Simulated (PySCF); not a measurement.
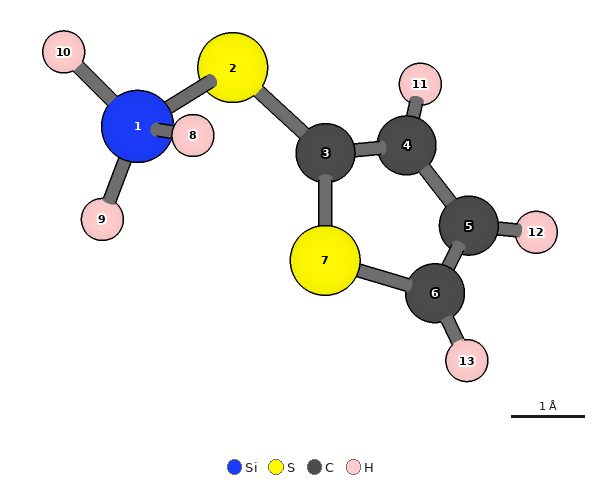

Fig. 1: The input geometry (ball-and-stick view, seen at a tilt; atoms are numbered from 1 in the order of the input).

# NMR shielding calculation, with input and output: C$_{4}$H$_{6}$S$_{2}$Si

- system: C$_{4}$H$_{6}$S$_{2}$Si, SMILES [SiH3]Sc1cccs1
- method: GIAO PBE0/pcSseg-1 NMR shielding, non-relativistic, gas phase (PySCF 2.14.0)

The geometry comes from this level: GFN2-xTB. It belongs to a series of runs on one base structure; here: H on C replaced by SSiH3. Figures and captions count atoms from 1; the log counts them from 0 in places.

What the program printed:
```
coarse grid: 12936 points
cycle   1  E = -1241.1715313692  dE =  1.134e+00  |g| = 3.585e-01  |ddm| = 3.791e+00
cycle   2  E = -1241.1308578172  dE =  4.067e-02  |g| = 5.213e-01  |ddm| = 9.789e-01
cycle   3  E = -1241.2046607342  dE = -7.380e-02  |g| = 8.217e-02  |ddm| = 7.027e-01
cycle   4  E = -1241.2065157020  dE = -1.855e-03  |g| = 2.961e-02  |ddm| = 1.422e-01
cycle   5  E = -1241.2067092355  dE = -1.935e-04  |g| = 1.199e-02  |ddm| = 4.643e-02
cycle   6  E = -1241.2067456430  dE = -3.641e-05  |g| = 4.158e-03  |ddm| = 1.830e-02
cycle   7  E = -1241.2067495501  dE = -3.907e-06  |g| = 1.329e-03  |ddm| = 4.885e-03
final grid: 112488 points
cycle   8  E = -1241.2522875875  dE = -1.394e-05  |g| = 9.594e-03  |ddm| = 3.019e-02
cycle   9  E = -1241.2522573296  dE =  3.026e-05  |g| = 1.413e-02  |ddm| = 2.480e-02
cycle  10  E = -1241.2523101537  dE = -5.282e-05  |g| = 1.239e-03  |ddm| = 1.695e-02
cycle  11  E = -1241.2523105639  dE = -4.102e-07  |g| = 3.854e-04  |ddm| = 1.970e-03
cycle  12  E = -1241.2523105988  dE = -3.488e-08  |g| = 8.815e-05  |ddm| = 4.710e-04
cycle  13  E = -1241.2523106006  dE = -1.839e-09  |g| = 3.714e-05  |ddm| = 1.509e-04
cycle  14  E = -1241.2523106009  dE = -3.397e-10  |g| = 1.506e-05  |ddm| = 5.344e-05
```

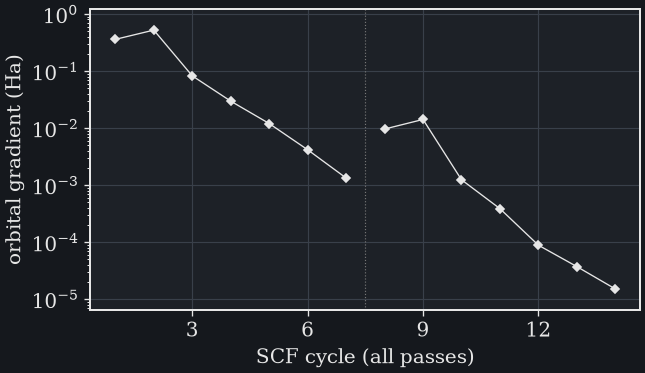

Fig. 2: Convergence of the self-consistent field: orbital gradient against the SCF cycle. The dotted line marks the change from a coarse to the final integration grid. The first 7 cycles use a coarse grid, the final grid takes over at cycle 8, and the field converges after 14 cycles in all.

```
converged SCF energy = -1241.2523106009

GIAO shielding tensors (ppm)
atom      isotropic    diamagn.    paramagn.     s11        s22        s33       span
  0 Si     408.263     878.946    -470.683    370.053    404.127    450.611     80.558
  1 S      608.294    1057.272    -448.978    363.725    580.342    880.814    517.089
  2 C       40.205     266.098    -225.893    -38.917     40.138    119.393    158.310
  3 C       56.700     249.862    -193.162    -26.313     55.876    140.537    166.850
  4 C       54.717     253.864    -199.146    -27.283     42.439    148.996    176.279
  5 C       55.713     261.689    -205.976    -23.677     52.238    138.579    162.256
  6 S      270.210    1058.544    -788.334    108.782    323.594    378.254    269.473
  7 H       26.762      28.858      -2.096     23.118     25.054     32.115      8.997
  8 H       26.713      28.789      -2.076     22.990     25.057     32.092      9.101
  9 H       27.128      28.012      -0.884     23.192     24.828     33.363     10.171
 10 H       24.637      31.780      -7.144     20.806     23.958     29.146      8.340
 11 H       24.560      29.908      -5.348     21.391     24.633     27.656      6.265
 12 H       24.805      31.107      -6.302     21.635     24.181     28.598      6.962
```

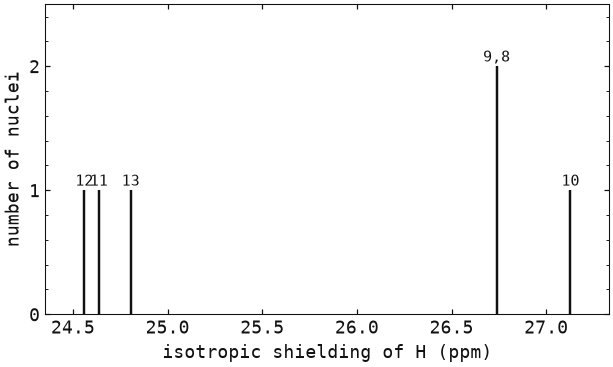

Fig. 3: Isotropic shieldings of the hydrogen nuclei in this fixed geometry, labelled by atom number; shielding grows to the right, so chemical shift grows to the left. The least shielded is H12 (24.6 ppm), the most shielded H10 (27.1 ppm).

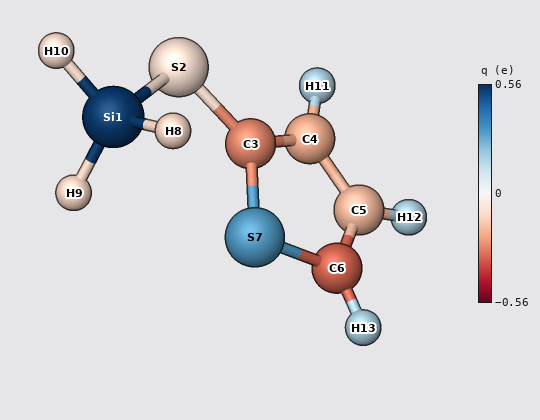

Fig. 4: IAO charges, as the colour of each atom (ball-and-stick view, seen at a tilt; atoms are numbered from 1 in the order of the input). By element: Si +0.54, S −0.08 to +0.31, C −0.33 to −0.17 and H −0.11 to +0.18 e.

This output came from the following input.

Input file:
```
{"job": {"kind": "nmr", "xc": "PBE0", "basis": "pcSseg-1"}, "charge": 0, "multiplicity": 1}
Si     2.659534     1.028344    -0.084641
S      1.428340    -0.277062     1.114073
C     -0.072197    -0.329620     0.219008
C     -1.201562    -0.980759     0.617825
C     -2.259214    -0.857562    -0.309175
C     -1.928232    -0.119536    -1.396793
S     -0.301869     0.447776    -1.318138
H      1.979217     2.313468    -0.176705
H      2.837205     0.403838    -1.389150
H      3.870703     1.062887     0.715415
H     -1.262467    -1.524418     1.542322
H     -3.227585    -1.302323    -0.164701
H     -2.526260     0.135454    -2.248317
```

The first line tells a small driver script what to run in PySCF; the rest is the geometry in Å.

Key numbers:

```tsv
quantity	value
outcome	converged
total energy	−1241.252311 hartree
HOMO	−6.14 eV
LUMO	−0.52 eV
dipole moment	1.10 D
isotropic shielding, Si	408.3 ppm
isotropic shielding, S	270.2 to 608.3 ppm
isotropic shielding, C	40.2 to 56.7 ppm
isotropic shielding, H	24.6 to 27.1 ppm
hardware	1 CPU thread, shared host
wall time	22 s
peak memory	0.76 GiB
```
